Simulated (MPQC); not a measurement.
# C2HK (SMILES C#[C][K]) at 6 levels

Wanted: a comparison of 6 runs (HF/STO-3G, HF/3-21G, HF/def2-SVP, B3LYP/3-21G, PBE0/def2-SVP, MP2/def2-TZVP) of C2HK. 

Program for the calculation: MPQC 2.3.1.

## (1) The system as given

The species is C2HK (4 atoms), meant as a singlet with charge 0. SMILES: `C#[C][K]`. Geometry: a GFN2-xTB relaxation, a rough one for these elements and not checked as a minimum.

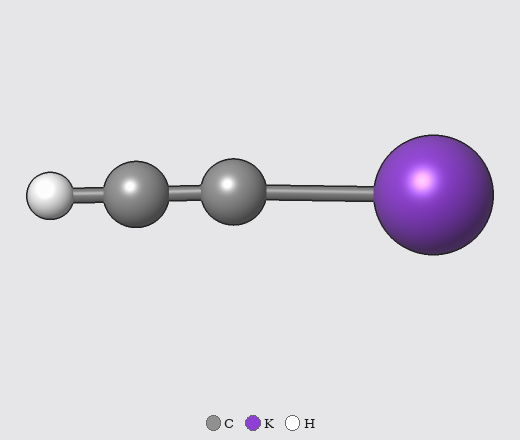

Viewed from a chosen angle; carbon grey, potassium purple, hydrogen white.

## (2) Energy and gradient at HF/STO-3G (run 1)

input.in reads:

```
% emacs should use -*- KeyVal -*- mode
molecule<Molecule>: (
  symmetry = c1
  unit = angstrom
  { atoms geometry } = {
    C  [ -0.769310     0.497410    -0.270100 ]
    C  [ 0.218230    -0.114020     0.052100 ]
    K  [ 2.183540    -1.427560     0.775290 ]
    H  [ -1.632460     1.044170    -0.557300 ]
  }
)
basis<GaussianBasisSet>: (
  name = "STO-3G"
  molecule = $:molecule
  basisdir = "."
  puream = yes
)
mpqc: (
  checkpoint = no
  savestate = no
  restart = no
  do_energy = yes
  do_gradient = yes
  optimize = no
  mole<CLHF>: (
    molecule = $:molecule
    basis = $:basis
    total_charge = 0
    memory = 1000000000
    print_evals = yes
    maxiter = 120
    value_accuracy = 1e-08
    guess_wavefunction<CLHF>: (
      molecule = $:molecule
      total_charge = 0
      memory = 1000000000
      value_accuracy = 1e-3
      basis<GaussianBasisSet>: (
        name = "STO-2G"
        molecule = $:molecule
      )
    )
  )
)
```

The basis set STO-3G is read from a file made from the Basis Set Exchange's data (not shown).

The run is started by

```sh
$ mpqc input.in > input.out
```

Standard output:

```text
MPQC: Massively Parallel Quantum Chemistry
[...]
      CLSCF::init: total charge = 0
[...]
      nbasis = 24
[...]
      iter     1 energy = -650.0231749990 delta = 4.24099e-01
[...]
  LUMO is    17   A =   0.164038
  total scf energy = -668.3465324132
[...]
Value of the MolecularEnergy: -668.3465324132
  Gradient of the MolecularEnergy:
      1   -0.0509484256
      2    0.0305527066
      3   -0.0161608185
      4    0.0595208839
      5   -0.0364171196
      6    0.0192053226
      7   -0.0090958178
      8    0.0058772812
      9   -0.0031643725
     10    0.0005233595
     11   -0.0000128683
     12    0.0001198685
[...]
      symmetry = c1
[...]
```

Run time: 0.24 s. Hardware: 1 thread of Arm Neoverse V1, shared host.

## (3) Energy and forces at HF/3-21G (run 2)

mol.in reads:

```
% emacs should use -*- KeyVal -*- mode
molecule<Molecule>: (
    symmetry = c1
    unit = bohr
    { atoms geometry } = {
        C  [ -1.45378520     0.93996867    -0.51041503 ]
        C  [ 0.41239493    -0.21546657     0.09845473 ]
        K  [ 4.12629258    -2.69769743     1.46508577 ]
        H  [ -3.08490231     1.97319533    -1.05314437 ]
    }
)
basis<GaussianBasisSet>: (
    name = "3-21G"
    molecule = $:molecule
    basisdir = "."
    puream = yes
)
mpqc: (
    checkpoint = no
    savestate = no
    restart = no
    do_energy = yes
    do_gradient = yes
    optimize = no
    mole<CLHF>: (
        molecule = $:molecule
        basis = $:basis
        total_charge = 0
        memory = 1000000000
        print_evals = yes
        maxiter = 120
        value_accuracy = 1e-08
        guess_wavefunction<CLHF>: (
            molecule = $:molecule
            total_charge = 0
            memory = 1000000000
            value_accuracy = 1e-3
            basis<GaussianBasisSet>: (
                name = "STO-2G"
                molecule = $:molecule
            )
        )
    )
)
```

The basis set 3-21G is read from a file made from the Basis Set Exchange's data (not shown).

The run is started by

```sh
$ mpqc mol.in > mol.out
```

Standard output:

```text
MPQC: Massively Parallel Quantum Chemistry
[...]
      CLSCF::init: total charge = 0
[...]
      nbasis = 24
[...]
      iter     1 energy = -650.0231749386 delta = 4.24099e-01
[...]
  LUMO is    17   A =  -0.008582
  total scf energy = -671.9607877577
[...]
Value of the MolecularEnergy: -671.9607877577
  Gradient of the MolecularEnergy:
      1    0.0261439567
      2   -0.0173362047
      3    0.0091183205
      4   -0.0052862770
      5    0.0032306647
      6   -0.0015256687
      7   -0.0158040794
      8    0.0104497517
      9   -0.0057180854
     10   -0.0050536003
     11    0.0036557883
     12   -0.0018745664
[...]
      symmetry = c1
[...]
```

It took 0.72 s on 1 thread of Arm Neoverse V1, shared host.

Runs 3 to 5 aren't shown in full; the table further down has their settings and results.

## (4) Energy and forces at MP2/def2-TZVP (run 6)

mol.in reads:

```
% emacs should use -*- KeyVal -*- mode
molecule<Molecule>: (
   symmetry = c1
   unit = angstrom
   { atoms geometry } = {
      C  [ -0.769310     0.497410    -0.270100 ]
      C  [ 0.218230    -0.114020     0.052100 ]
      K  [ 2.183540    -1.427560     0.775290 ]
      H  [ -1.632460     1.044170    -0.557300 ]
   }
)
basis<GaussianBasisSet>: (
   name = "def2-TZVP"
   molecule = $:molecule
   basisdir = "."
   puream = yes
)
mpqc: (
   checkpoint = no
   savestate = no
   restart = no
   do_energy = yes
   do_gradient = yes
   optimize = no
   mole<MBPT2>: (
      molecule = $:molecule
      basis = $:basis
      memory = 1000000000
      method = mp
      nfzc = 7
      reference<CLHF>: (
         molecule = $:molecule
         basis = $:basis
         total_charge = 0
         memory = 1000000000
         print_evals = yes
         maxiter = 120
         value_accuracy = 1e-08
         guess_wavefunction<CLHF>: (
            molecule = $:molecule
            total_charge = 0
            memory = 1000000000
            value_accuracy = 1e-3
            basis<GaussianBasisSet>: (
               name = "STO-2G"
               molecule = $:molecule
            )
         )
      )
   )
)
```

The basis set def2-TZVP is read from a file made from the Basis Set Exchange's data (not shown).

The run is started by

```sh
$ mpqc -o mol.out mol.in
```

Standard output:

```text
MPQC: Massively Parallel Quantum Chemistry
[...]
      CLSCF::init: total charge = 0
[...]
      nbasis = 24
[...]
      iter     1 energy = -650.0231749990 delta = 4.24099e-01
[...]
  LUMO is    17   A =  -0.001272
  total scf energy = -675.4243806770
[...]
  MP2 correlation energy [au]:         -0.465366479009
  MP2 energy [au]:                   -675.889747156020
[...]
Value of the MolecularEnergy: -675.8897471560
  Gradient of the MolecularEnergy:
      1    0.0500441253
      2   -0.0315373316
      3    0.0165779034
      4   -0.0433867410
      5    0.0267282215
      6   -0.0139358276
      7   -0.0108590800
      8    0.0072024266
      9   -0.0039455508
     10    0.0042016958
     11   -0.0023933165
     12    0.0013034750
[...]
        symmetry = c1
[...]
```

Run time: 61 s. Hardware: 1 thread of Arm Neoverse V1, shared host; peak memory 0.5 GiB.

## (5) All runs side by side

| run | level | starting guess | integration grid | energy (Eh) | HOMO energy (eV) | LUMO energy (eV) | HOMO–LUMO gap (eV) | wall time |
| --- | --- | --- | --- | --- | --- | --- | --- | --- |
| 1 | HF/STO-3G | STO-2G | – | -668.346532 | -5.40 | 4.46 | 9.87 | 0.24 s |
| 2 | HF/3-21G | STO-2G | – | -671.960788 | -7.58 | -0.23 | 7.35 | 0.72 s |
| 3 | HF/def2-SVP | huckel STO-3G | – | -675.256267 | -7.90 | -0.02 | 7.87 | 4.2 s |
| 4 | B3LYP/3-21G | STO-3G | xfine | -673.218007 | -4.87 | -1.55 | 3.32 | 13 s |
| 5 | PBE0/def2-SVP | huckel STO-3G | xfine | -676.244419 | -5.37 | -1.12 | 4.25 | 33 s |
| 6 | MP2/def2-TZVP | STO-2G | – | -675.889747 | -8.03 | -0.03 | 8.00 | 61 s |

## (6) What came out

```
                                          quantity          value
                               run 6: total energy  -675.88975 Eh
        run 6: HOMO energy (Hartree–Fock orbitals)       -8.03 eV
        run 6: LUMO energy (Hartree–Fock orbitals)       -0.03 eV
      run 6: HOMO–LUMO gap (Hartree–Fock orbitals)        8.00 eV
run 6: correlation energy (7 core orbitals frozen)     -465.4 mEh
                   run 6: largest force on an atom     3.159 eV/Å
```

What this shows: Over runs 1, 2, 3, 4, 5 the HOMO–LUMO gap runs from 3.32 eV (B3LYP/3-21G) to 9.87 eV (HF/STO-3G). The two ends differ in method and basis. Totals of different functionals can't be ranked against each other. In run 1 the basis is minimal, so the values are rough. All runs together took 1.9 min, the longest 61 s.
